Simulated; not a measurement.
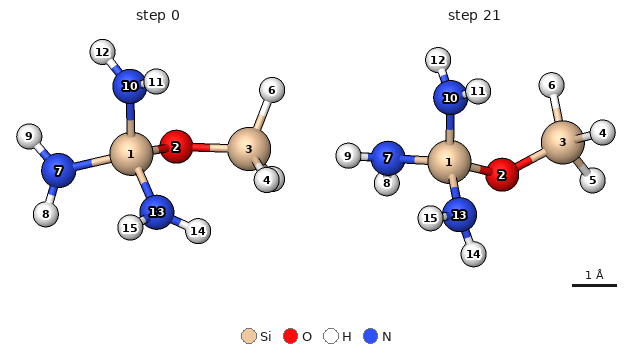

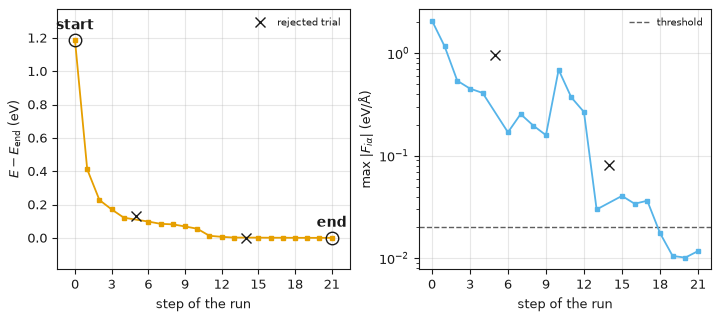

First and last geometry of a relaxation of Si2N3H9O, with the history of the run. A ball-and-stick model, seen at a tilt.

The run prepares the start of a later molecular dynamics calculation, from a guessed geometry.

Computed with RKS B3LYP/6-31G*. Settings: no spin polarisation; force threshold 0.02 eV/Å; at most 40 steps.

**Did the run converge, and what did it change?**

It converged. H8 moves most after the best rigid fit: 1.28 Å. By element the largest moves are H 1.28 Å, O 0.80 Å, N 0.46 Å, Si 0.28 Å. Some distances before and after: Si1–N10 1.819 → 1.715 Å, Si1–N13 1.819 → 1.730 Å, N10–H11 1.060 → 1.011 Å, O2–Si3 1.680 → 1.650 Å. Among the angles between lasting bonds that change: N7–Si1–N13 109.5° → 122.9°, Si1–O2–Si3 125.0° → 136.3°, H14–N13–H15 120.0° → 110.9°. Among other motions, groups turn about Si1–O2 by about 70°, O2–Si3 by about 35°. After 19 accepted moves (21 points after the start) the energy has fallen by 1.185 eV. The largest force component goes from 2.1 to 0.012 eV/Å. The line search rejected the trial steps at points 5, 14 of the run, counted from 0.

```
step  E − E(0), eV  largest force component, eV/Å      note
   0        0.0000                         2.0842          
   1       -0.7739                         1.1693          
   2       -0.9579                         0.5398          
   3       -1.0143                         0.4524          
   4       -1.0639                         0.4104          
   5       -1.0543                         0.9671  rejected
   6       -1.0870                         0.1695          
   7       -1.1006                         0.2551          
   8       -1.1037                         0.1971          
   9       -1.1163                         0.1589          
  10       -1.1299                         0.6908          
  11       -1.1725                         0.3717          
  12       -1.1785                         0.2676          
  13       -1.1830                         0.0299          
  14       -1.1828                         0.0817  rejected
  15       -1.1835                         0.0406          
  16       -1.1840                         0.0341          
  17       -1.1841                         0.0364          
  18       -1.1845                         0.0177          
  19       -1.1847                         0.0105          
  20       -1.1848                         0.0101          
  21       -1.1848                         0.0117
```

Cost: the B3LYP/6-31G* relaxation behind this (15 atoms in its input) took 1.8 min (wall time) on 2 threads of Arm Neoverse V2, with a peak memory of 0.3 GiB. The command was `dft run input.yaml --threads 2 --pin off --max-ram 3072MiB --backend cpu --events-out ev --progress --plain --runs-dir out`. The host was shared, and the program was a development build.
